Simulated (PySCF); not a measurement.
Input

```
{"job": {"kind": "epr", "basis": "pcH-1"}, "charge": 0, "multiplicity": 2}
C      2.287008    -0.706930    -0.174670
N      0.992148    -0.769176    -0.176156
C      0.402753     0.363451     0.106201
C     -1.026608     0.606472     0.173706
C     -1.945176    -0.069974    -0.819527
C     -1.949398    -0.508456     0.605810
S      1.582938     1.689869     0.369054
N      2.820036     0.566847     0.000929
H      2.929428    -1.548987    -0.329417
H     -1.280255     1.613552     0.479398
H     -2.783569     0.494907    -1.196947
H     -1.482837    -0.723639    -1.541997
H     -1.489880    -1.455713     0.838663
H     -2.791482    -0.250859     1.229728
H      3.730481     0.706624     0.413310
```

Command:

```sh
OMP_NUM_THREADS=1 python probes_run.py task.json out
```

Geometry: GFN2-xTB.

Theory: UKS B3LYP, pcH-1 on C H N S, non-relativistic, mean-field spin-orbit, GIAO (PySCF).

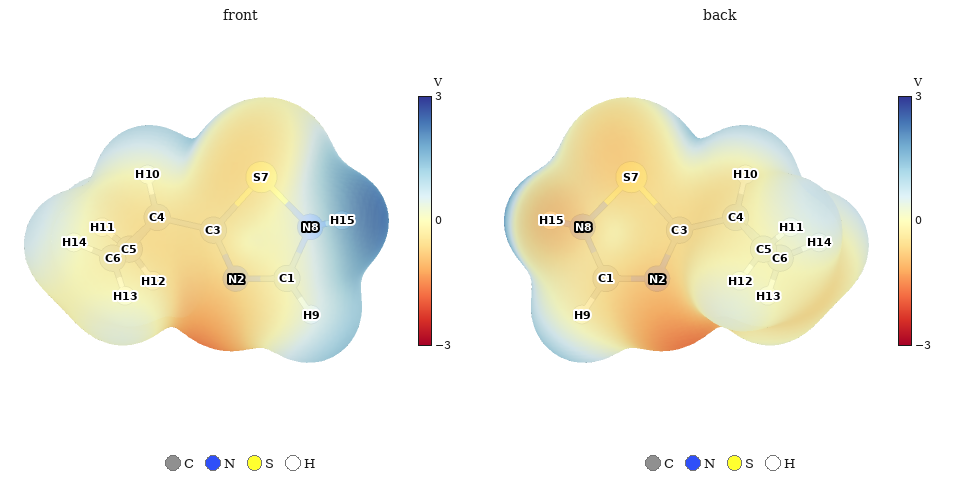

C5H7N2S (SMILES [CH]1N=C(C2CC2)SN1) (doublet). The molecular electrostatic potential painted on the density surface at 0.002 e/bohr³, seen from the front and from behind; red is negative and blue positive.

Question: Where is the surface potential most negative and most positive?

Answer: The most negative region (about −1.6 V) lies over N2, the most positive (about +2.3 V) over H15. N2 is a likely acceptor of a hydrogen bond.

The PySCF run behind this (15 atoms in its input) took 75 s on one thread of Intel Xeon at 2.6 GHz, with a peak memory of 0.95 GiB. The host was shared, so the time is rough.
